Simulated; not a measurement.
# InTe2 (built on the sites of a database entry of BiO2): following an unstable mode, part 2 of 2

Which phase does InTe2 (built on the sites of a database entry of BiO2) fall into along its unstable mode, and how much energy does it gain?

DFT PBE+D3(BJ), scalar-relativistic, plane waves, PAW.

So far, highest frequency on the path or at a solved wavevector (cm⁻¹): step 2 (the dispersion) 103. Also lowest frequency on the path (cm⁻¹): step 2 -89.7.

The structure was built from a prototype and need not be the compound's stable phase.

## Step 5: Energy along the mode, all amplitudes (two of the runs are shown above)

An imaginary frequency means negative curvature, so the energy should fall and then rise again as anharmonic terms take over.

This step gave:

```
depth at the lowest point sampled  : 91.25 meV/atom
largest atomic shift at that point : 0.6 Å
```

Table of energy from the parent by largest atomic shift:

```csv
largest atomic shift (Å),energy from the parent (meV/atom)
0.000,0
0.040,-1.32
0.080,-5.24
0.140,-15.3
0.220,-33.4
0.320,-57.8
0.450,-83.0
0.600,-91.2
```

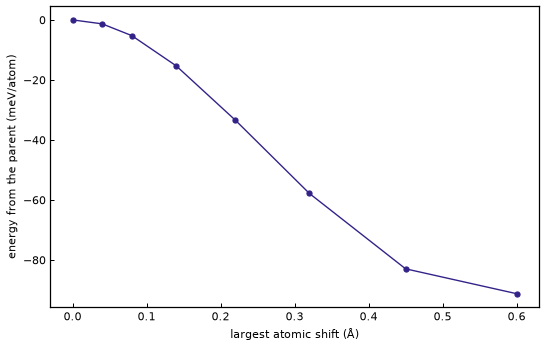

Energy from the parent against largest atomic shift.

Displacement at unit largest shift by atom:

| atom | x (Å) | y (Å) | z (Å) | size |
| --- | --- | --- | --- | --- |
| In1 | -0.16 | -0.16 | 0.16 | 0.27 |
| In2 | 0.16 | 0.16 | -0.16 | 0.27 |
| In3 | 0.16 | 0.16 | -0.16 | 0.27 |
| In4 | -0.16 | -0.16 | 0.16 | 0.27 |
| Te5 | -0.49 | -0.41 | 0.41 | 0.76 |
| Te6 | -1.00 | 0.00 | 0.00 | 1.00 |
| Te7 | 0.49 | 0.41 | -0.41 | 0.76 |
| Te8 | 1.00 | 0.00 | 0.00 | 1.00 |
| Te9 | 0.49 | 0.41 | -0.41 | 0.76 |
| Te10 | -1.00 | 0.00 | 0.00 | 1.00 |
| Te11 | -0.49 | -0.41 | 0.41 | 0.76 |
| Te12 | 1.00 | 0.00 | 0.00 | 1.00 |

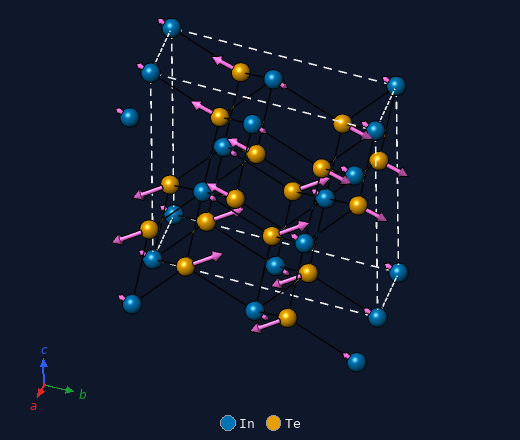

Displacement at unit largest shift as arrows, the longest 1 Å. Bonds to atoms that aren't drawn are left out. 2×1×1 cells are drawn. Some periodic images of atoms are drawn too.

The lowest of the steps tried is the last one, at 0.6 Å, 91.2 meV/atom below the parent; the bottom of the well need not coincide with a step.

## Step 6: Relaxation from the frozen mode

Starting from the lowest point found, all atoms and the cell are let go, so that strain and other modes of the same symmetry can join in.

File input.yaml:

```yaml
crystal:
  lattice:
    - [0.0, -3.6246535423, -3.6246535423]
    - [7.2493070846, 3.6246535423, -3.6246535423]
    - [3.6246535423, -7.2493070846, 3.6246535423]
  atoms:
    - { symbol: In, position: [0.7468140883, 0.7337831105, 0.5063718234] }
    - { symbol: In, position: [0.5031859117, 0.5162168895, -0.0063718234] }
    - { symbol: In, position: [0.2531859117, 0.2662168895, 0.4936281766] }
    - { symbol: In, position: [-0.0031859117, -0.0162168895, 0.0063718234] }
    - { symbol: Te, position: [0.0555289151, 0.2650740956, 0.8889421699] }
    - { symbol: Te, position: [0.8331879795, 0.000421449, 0.3336240411] }
    - { symbol: Te, position: [0.5694710849, 0.8599259044, 0.8610578301] }
    - { symbol: Te, position: [0.2918120205, 0.624578551, 0.4163759589] }
    - { symbol: Te, position: [0.1944710849, 0.9849259044, 0.6110578301] }
    - { symbol: Te, position: [0.9581879795, 0.625421449, 0.0836240411] }
    - { symbol: Te, position: [0.6805289151, 0.3900740956, 0.6389421699] }
    - { symbol: Te, position: [0.4168120205, 0.249578551, 0.1663759589] }
kpoints:
  mp_grid: { grid: [8, 4, 8] }
hamiltonian:
  xc: pbe
  dispersion: d3bj
scf:
  occupations: { method: methfessel_paxton, width: 0.2 }
output:
  forces: true
  stress: true
  eigenvalues: true
relax:
  adjacent_minimum: "off"
  f_tol: 0.002
  max_steps: 120
  cell: { stress_tol: 0.03 }
```

Command:

```bash
dft run input.yaml --threads 8 --pin off --max-ram 14336MiB --backend cpu --events-out ev --progress --plain --runs-dir out
```

Numbers of over 12 decimals in the logs are rounded to 6 here.

The program printed:

```text
[...]
Crystal: 12 atoms, lattice volume = 380.969 Å³
Basis set: ecut = 420 eV, 7411 PW (Γ), exchange–correlation on 72×120×120 points (8 copies of the dense FFT grid, shifted against one another)
Bands: 108, of which v1, the nominal top of the filled ones, is band 90 counted from 1 (89 counted from 0)
Symmetry: 4 space group operations
[...]
k-points: 78 of 256
[...]
SCF iter   1: F=—  HF=-78234.842980 eV  |F-HF|=—  |Δ(HF+E_count)|=         —  Δρ=2.24e-3  dr2=4.63e-2  ethr=1.77e-3  ⟨swp⟩=7.4  Hψ=33222  notcnv=0
[...]
SCF iter   8: F=-78234.827535 eV  HF=-78234.827535 eV  |F-HF|=4.63e-9  |Δ(HF+E_count)|=   2.42e-8  S|Δr|=    0.00e0  Δρ=1.57e-6  dr2=8.24e-9  ethr=5.56e-11  ⟨swp⟩=11.3  Hψ=40763  notcnv=0
SCF 1 converged in 8 iterations: F = -78234.827535 eV  dr2 = 8.24e-9
[...]
relax step   1: F+E_penalty+E_count = -78234.82753532 eV  Δ(F+E_penalty+E_count) = +0.000e0 eV  max|allowed force component| = 4.806e-1 eV/Å  Δτ_max = 0.0000 Å  P = +1.495 GPa  Ω = 380.969 Å³  (8 SCF iters, dr2 threshold 1.00e-7 eV, accepted)
Crystal: 12 atoms, lattice volume = 397.615 Å³
Basis set: ecut = 420 eV, 7771 PW (Γ), exchange–correlation on 72×120×120 points (8 copies of the dense FFT grid, shifted against one another)
[...]
iter 1 solved again at ethr=2.10e-4 eV; its pass at ethr=3.10e-3 eV (dr2=3.78e-1 eV) is discarded
[...]
SCF iter   7: F=-78235.440892 eV  HF=-78235.440893 eV  |F-HF|=5.21e-7  |Δ(HF+E_count)|=   3.44e-7  S|Δr|=    0.00e0  Δρ=9.66e-6  dr2=8.00e-7  ethr=6.67e-10  ⟨swp⟩=8.5  Hψ=38624  notcnv=0
SCF 2 converged in 7 iterations: F = -78235.440892 eV  dr2 = 8.00e-7
relax step   2: F+E_penalty+E_count = -78235.44089204 eV  Δ(F+E_penalty+E_count) = -6.134e-1 eV  max|allowed force component| = 4.804e-1 eV/Å  Δτ_max = 0.1906 Å  P = -0.641 GPa  Ω = 397.615 Å³  energy of the carried Pulay correction = -3.240e-3 eV  (7 SCF iters, dr2 threshold 1.20e-6 eV, accepted)
Crystal: 12 atoms, lattice volume = 399.501 Å³
Basis set: ecut = 420 eV, 7823 PW (Γ), exchange–correlation on 72×120×120 points (8 copies of the dense FFT grid, shifted against one another)
[...]
SCF iter   7: F=-78235.971119 eV  HF=-78235.971119 eV  |F-HF|=1.85e-7  |Δ(HF+E_count)|=   8.12e-8  S|Δr|=    0.00e0  Δρ=1.02e-5  dr2=5.38e-7  ethr=6.67e-10  ⟨swp⟩=9.8  Hψ=40520  notcnv=0
SCF 3 converged in 7 iterations: F = -78235.971119 eV  dr2 = 5.38e-7
relax step   3: F+E_penalty+E_count = -78235.97111860 eV  Δ(F+E_penalty+E_count) = -5.302e-1 eV  max|allowed force component| = 4.937e-1 eV/Å  Δτ_max = 0.1952 Å  P = -0.766 GPa  Ω = 399.501 Å³  energy of the carried Pulay correction = -3.593e-3 eV  (7 SCF iters, dr2 threshold 1.20e-6 eV, accepted)
[... from here on, the SCF cycles and remarks between the steps are left out ...]
relax step   4: F+E_penalty+E_count = -78236.38906864 eV  Δ(F+E_penalty+E_count) = -4.180e-1 eV  max|allowed force component| = 4.041e-1 eV/Å  Δτ_max = 0.1971 Å  P = -0.602 GPa  Ω = 398.109 Å³  energy of the carried Pulay correction = -3.332e-3 eV  (7 SCF iters, dr2 threshold 1.20e-6 eV, accepted)
relax step   5: F+E_penalty+E_count = -78236.66848021 eV  Δ(F+E_penalty+E_count) = -2.794e-1 eV  max|allowed force component| = 1.927e-1 eV/Å  Δτ_max = 0.1981 Å  P = -0.370 GPa  Ω = 393.735 Å³  energy of the carried Pulay correction = -2.505e-3 eV  (6 SCF iters, dr2 threshold 1.20e-6 eV, accepted)
relax step   6: F+E_penalty+E_count = -78236.83490175 eV  Δ(F+E_penalty+E_count) = -1.664e-1 eV  max|allowed force component| = 1.127e-1 eV/Å  Δτ_max = 0.1949 Å  P = -0.139 GPa  Ω = 387.300 Å³  energy of the carried Pulay correction = -1.259e-3 eV  (7 SCF iters, dr2 threshold 1.20e-6 eV, accepted)
relax step   7: F+E_penalty+E_count = -78236.92444182 eV  Δ(F+E_penalty+E_count) = -8.954e-2 eV  max|allowed force component| = 2.262e-1 eV/Å  Δτ_max = 0.1951 Å  P = -0.282 GPa  Ω = 381.982 Å³  energy of the carried Pulay correction = -2.039e-4 eV  (6 SCF iters, dr2 threshold 9.81e-7 eV, accepted)
relax step   8: F+E_penalty+E_count = -78236.94780561 eV  Δ(F+E_penalty+E_count) = -2.336e-2 eV  max|allowed force component| = 9.709e-2 eV/Å  Δτ_max = 0.0806 Å  P = +0.158 GPa  Ω = 374.471 Å³  energy of the carried Pulay correction = +1.329e-3 eV  (6 SCF iters, dr2 threshold 1.20e-6 eV, accepted)
relax step   9: F+E_penalty+E_count = -78236.96292136 eV  Δ(F+E_penalty+E_count) = -1.512e-2 eV  max|allowed force component| = 4.225e-2 eV/Å  Δτ_max = 0.0605 Å  P = +0.015 GPa  Ω = 374.898 Å³  energy of the carried Pulay correction = +1.241e-3 eV  (6 SCF iters, dr2 threshold 5.89e-7 eV, accepted)
relax step  10: F+E_penalty+E_count = -78236.96651670 eV  Δ(F+E_penalty+E_count) = -3.595e-3 eV  max|allowed force component| = 4.131e-2 eV/Å  Δτ_max = 0.0438 Å  P = -0.011 GPa  Ω = 374.205 Å³  energy of the carried Pulay correction = +1.385e-3 eV  (6 SCF iters, dr2 threshold 1.12e-7 eV, accepted)
relax step  11: F+E_penalty+E_count = -78236.96699826 eV  Δ(F+E_penalty+E_count) = -4.816e-4 eV  max|allowed force component| = 2.396e-2 eV/Å  Δτ_max = 0.0269 Å  P = +0.004 GPa  Ω = 374.425 Å³  energy of the carried Pulay correction = +1.339e-3 eV  (6 SCF iters, dr2 threshold 1.07e-7 eV, accepted)
relax step  12: F+E_penalty+E_count = -78236.96723623 eV  Δ(F+E_penalty+E_count) = -2.380e-4 eV  max|allowed force component| = 3.191e-2 eV/Å  Δτ_max = 0.0180 Å  P = -0.003 GPa  Ω = 374.485 Å³  energy of the carried Pulay correction = +1.327e-3 eV  (6 SCF iters, dr2 threshold 3.59e-8 eV, accepted)
relax step  13: F+E_penalty+E_count = -78236.96752408 eV  Δ(F+E_penalty+E_count) = -2.879e-4 eV  max|allowed force component| = 8.951e-3 eV/Å  Δτ_max = 0.0083 Å  P = -0.003 GPa  Ω = 374.261 Å³  energy of the carried Pulay correction = +1.373e-3 eV  (6 SCF iters, dr2 threshold 6.36e-8 eV, accepted)
relax step  14: F+E_penalty+E_count = -78236.96756785 eV  Δ(F+E_penalty+E_count) = -4.377e-5 eV  max|allowed force component| = 2.258e-3 eV/Å  Δτ_max = 0.0025 Å  P = +0.008 GPa  Ω = 374.206 Å³  energy of the carried Pulay correction = +1.384e-3 eV  (5 SCF iters, dr2 threshold 5.01e-9 eV, accepted)
relax step  15: F+E_penalty+E_count = -78236.96755966 eV  Δ(F+E_penalty+E_count) = +8.193e-6 eV  max|allowed force component| = 1.172e-3 eV/Å  Δτ_max = 0.0010 Å  P = -0.003 GPa  Ω = 374.272 Å³  energy of the carried Pulay correction = +1.371e-3 eV  (6 SCF iters, dr2 threshold 3.19e-10 eV, accepted)
[...]
SCF iter   7: F=-78236.967564 eV  HF=-78236.967564 eV  |F-HF|=0.00e0  |Δ(HF+E_count)|=  2.91e-11  S|Δr|=    0.00e0  Δρ=3.57e-8  dr2=8.70e-12  ethr=1.00e-12  ⟨swp⟩=4.9  Hψ=32215  notcnv=0
SCF 16 converged in 7 iterations: F = -78236.967564 eV  dr2 = 8.70e-12
relax step  16: F+E_penalty+E_count = -78236.96756413 eV  Δ(F+E_penalty+E_count) = -4.470e-6 eV  max|allowed force component| = 1.218e-3 eV/Å  Δτ_max = 0.0000 Å  P = -0.013 GPa  Ω = 374.272 Å³  stress off target by 1.85e-2 GPa  SCF on the basis re-selected at this cell (its energy is not comparable with the rows above)  (7 SCF iters)
basis re-selected at this cell: Δ(F+E_penalty+E_count) = -4.470e-6 eV, ΔP = -0.010 GPa vs the last step (what re-selecting the basis moved, of the pressure what is left beyond the Pulay correction that the steps carried, after the strain that the cell walked since its last selection, with what the two solves' SCF thresholds leave and, on support functions, any second-order correction that the steps lacked; it is no m [...]
SCF converged after 7 iterations
[...]
Free energy (F): -78236.967564 eV
[...]
Internal energy: -78236.967601 eV  (E = F + TS)
E sigma→0 (E₀):  -78236.967573 eV
Entropy (-TS):   0.000037 eV (0.003 meV/atom)
Fermi energy:    9.143804 eV
[...]
--- Forces (eV/Å), atoms counted from 1 ---
  atom   1  In    -0.00044799     0.00121801    -0.00121801
  atom   2  In     0.00044799    -0.00121801     0.00121801
  atom   3  In    -0.00041283    -0.00029939     0.00029939
  atom   4  In     0.00041283     0.00029939    -0.00029939
  atom   5  Te    -0.00027224    -0.00022462     0.00022462
  atom   6  Te     0.00022734    -0.00059514     0.00059514
  atom   7  Te    -0.00005753     0.00026593    -0.00026593
  atom   8  Te     0.00096676    -0.00031888     0.00031888
  atom   9  Te     0.00027224     0.00022462    -0.00022462
  atom  10  Te    -0.00096676     0.00031888    -0.00031888
  atom  11  Te     0.00005753    -0.00026593     0.00026593
  atom  12  Te    -0.00022734     0.00059514    -0.00059514
  max |Σ_I F_I| component: 2.44e-19 eV/Å
--- Stress (GPa, compression-positive) ---
       -0.006915      -0.000498       0.000498
       -0.000498      -0.016045       0.002397
        0.000498       0.002397      -0.016045
  P = ⅓ Tr σ = -0.0130 GPa (-0.130 kbar)
--- Band table (eV; the first three rows and the last of 78) ---
  k-point 0: bands = [... 86 lower, 7.7265, 7.8200, 8.2318, 9.0259, 9.1264, 9.3403, 9.5820, 9.8350, ... 14 higher]
  k-point 1: bands = [... 86 lower, 7.8345, 8.0065, 8.1597, 8.9488, 9.0756, 9.1862, 9.4949, 10.0068, ... 14 higher]
  k-point 2: bands = [... 86 lower, 7.7204, 7.8005, 8.5201, 8.6790, 8.8638, 9.0215, 9.7075, 10.1574, ... 14 higher]
  k-point 77: bands = [... 86 lower, 8.2785, 8.6294, 9.0269, 9.1840, 9.4628, 10.1126, 10.6207, 10.8682, ... 14 higher]
--- Relaxed structure (15 steps of the walk, 15 accepted, 1 SCFs on fresh bases) ---
  F+E_penalty+E_count = -78236.96756413 eV   max|allowed force component| = 1.218e-3 eV/Å   (the final SCF, on the basis selected at the relaxed cell)
  cell:  # Å, volume = 374.2719 Å³
    - [0.0, -3.716662, -3.716662]
    - [7.635535, 3.180803, -3.180803]
    - [3.981989, -6.793757, 3.077095]
  atoms:
    - { symbol: In, position: [0.734843, 0.722026, 0.530315] }
    - { symbol: In, position: [0.515157, 0.527974, -0.030315] }
    - { symbol: In, position: [0.273161, 0.375935, 0.453679] }
    - { symbol: In, position: [-0.023161, -0.125935, 0.046321] }
    - { symbol: Te, position: [0.045024, 0.193702, 0.909952] }
    - { symbol: Te, position: [0.817380, 0.040041, 0.365239] }
    - { symbol: Te, position: [0.566989, 0.851542, 0.866023] }
    - { symbol: Te, position: [0.315052, 0.703959, 0.369896] }
    - { symbol: Te, position: [0.204976, 1.056298, 0.590048] }
    - { symbol: Te, position: [0.934948, 0.546041, 0.130104] }
    - { symbol: Te, position: [0.683011, 0.398458, 0.633977] }
    - { symbol: Te, position: [0.432620, 0.209959, 0.134761] }
```

The job ended after 5.9 min (8 threads of Intel Xeon Platinum 8488C (Sapphire Rapids), shared host; peak memory 3.3 GiB; 46 min of CPU time).

Relaxation path:

```csv
step,energy less that of the first step (eV),largest force component (eV/Å),pressure (GPa),volume (Å³)
1,0.0000,0.4806,1.50,380.97
2,-0.6134,0.4804,-0.64,397.62
3,-1.1436,0.4937,-0.77,399.50
4,-1.5615,0.4041,-0.60,398.11
5,-1.8409,0.1927,-0.37,393.73
6,-2.0074,0.1127,-0.14,387.30
7,-2.0969,0.2262,-0.28,381.98
8,-2.1203,0.0971,0.16,374.47
9,-2.1354,0.0422,0.01,374.90
10,-2.1390,0.0413,-0.01,374.20
11,-2.1395,0.0240,0.00,374.42
12,-2.1397,0.0319,0.00,374.49
13,-2.1400,0.0090,0.00,374.26
14,-2.1400,0.0023,0.01,374.21
15,-2.1400,0.0012,0.00,374.27
16*,-2.1400,0.0012,-0.01,374.27
```

Relaxation steps marked * repeat the geometry before them on a plane-wave basis chosen anew for their cell, so energy and pressure can jump there.

Forces are held to the 4 operations that the run works with; a distortion that breaks them can't arise in this run.

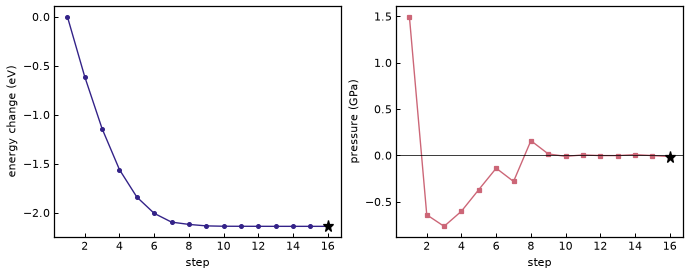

Energy and pressure along the relaxation. Stars mark steps on a basis chosen anew.

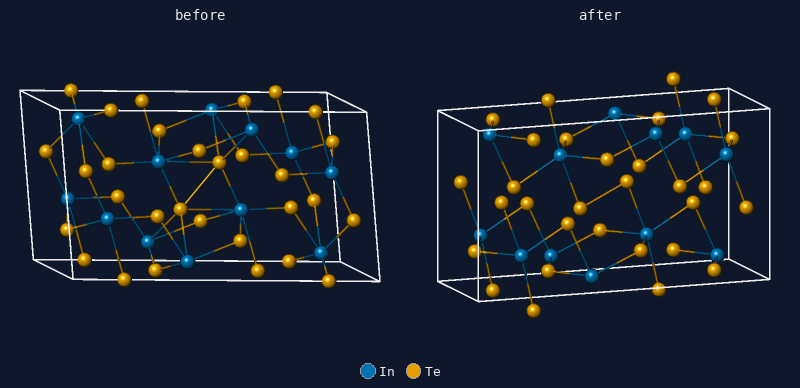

The structure before and after the relaxation, drawn at the same scale.

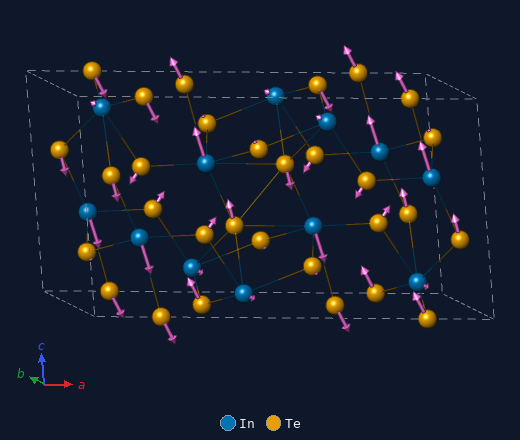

Displacements in the relaxation, exaggerated, measured against the changing cell; the longest in the cell stands for 1.03 Å. Some periodic images of atoms are drawn too.

```
     cell as run  before  after  change
           a (Å)   5.126  5.256  +2.5 %
           b (Å)   8.879  8.862  -0.2 %
           c (Å)   8.879  8.455  -4.8 %
           α (°)   99.59  90.76  -8.9 %
           β (°)   73.22  71.89  -1.8 %
volume (Å³/atom)   31.75  31.19  -1.8 %
```

The atoms that moved most (Å, as changes of fractional coordinates times the final cell):

```
atom      dx      dy      dz  length
 In3   0.679   0.546  -0.546   1.028
 In4  -0.679  -0.546   0.546   1.028
Te10  -0.421  -0.482   0.482   0.801
 Te8   0.421   0.482  -0.482   0.801
 Te5  -0.461  -0.331   0.331   0.657
 Te9   0.461   0.331  -0.331   0.657
 Te6   0.428  -0.030   0.030   0.431
Te12  -0.428   0.030  -0.030   0.431
```

The relaxed structure:

```xyz
12
Lattice="0.0000 -3.7167 -3.7167 7.6355 3.1808 -3.1808 3.9820 -6.7938 3.0771" Properties=species:S:1:pos:R:3 pbc="T T T"
In    7.6248   -4.0374   -3.3960
In    3.9107   -0.0293   -3.6873
In    4.6770   -2.9017   -0.8150
In   -0.7771   -0.6292    0.6292
Te    5.1024   -5.7332    2.0165
Te    1.7601   -5.3919   -2.0414
Te    9.9505   -5.2823   -2.1511
Te    6.8480   -1.4448   -2.2719
Te   10.4150   -1.4106   -2.3061
Te    4.6874   -2.6219   -4.8114
Te    5.5669   -5.5782   -1.8551
Te    2.1398   -1.8556   -1.8611
```

Numbers from this step:

* pressure: -0.01300 GPa
* volume per atom: 31.19 Å³

The distorted start has space group C2/m; the relaxation ends in C2/m.

## Step 7: The phases reached

The phases reached along the modes that were followed are set side by side.

Energies are those of the first relaxation, on the mesh of the frozen mode; space group, volume and gap are those of the last relaxation. Phases, by row:

```
               mode frozen in  space group  energy from parent (meV/atom)  volume (Å³/atom)  gap on mesh (eV)  lowest zone-centre optical mode (cm⁻¹)  largest shift (Å)
                       parent        Fm-3m                              0             31.75                 0                                       –                  –
q = (0, -0.5, -0.5), 89i cm⁻¹     P4_2/nmc                         -213.5             32.24                 0                                   -22.3              0.579
q = (0, 0.25, -0.5), 83i cm⁻¹         C2/m                         -269.6             31.19                 0                                       –              1.255
```

## Step 8: Outcome

```json
{
  "unstable mode of the parent": "q = (0, 0.25, -0.5), 83i cm⁻¹",
  "depth at the lowest point sampled": "91.2 meV/atom",
  "largest atomic shift at that point": "0.6 Å",
  "space group reached (within 0.01 Å)": "C2/m",
  "energy gained over the parent (first relaxation, on the mesh of the frozen mode)": "270 meV/atom",
  "volume per atom, phase reached": "31.2 Å³"
}
```

In words: Along this mode the structure falls into C2/m, 270 meV/atom below the parent. At the parent's cell the well is 91.25 meV/atom deep on the steps tried, with its lowest point at a shift of 0.6 Å. That is the last step tried, so the steps alone don't bracket the bottom of the well. Relaxing atoms and cell changes the gain by +178.38 meV/atom against the lowest step (energies at zero smearing). Most of the total comes from this relaxation. The modes of the phase reached were not computed on this path. Of the 2 patterns followed to their end from this parent, this one reaches the lowest energy. Each path keeps the symmetry of its pattern, so a lower phase may lie along a pattern not tried. With no gap, or one that is small against the smearing, the frequencies hang on the k mesh and the smearing, most of all near Kohn anomalies. The phonon runs are without spin polarisation, although the cell has an odd electron count. Spin-orbit coupling is left out, which can matter for the heavy elements here. In the phonons the program treats the change of the C6 weights of the dispersion term with coordination only in part. The starting cell was built on a prototype and not taken from a measurement, so the phase need not exist.

[Logs are printed without paths, hosts, clocks, repeated set-up lines and the standing remarks that a program may print on its own settings, such as how far it seeks lower states.]

[Hosts, paths, dates, database ids (printed as entryN), source tags and the programs' standing remarks are cut or masked in the printed files.]
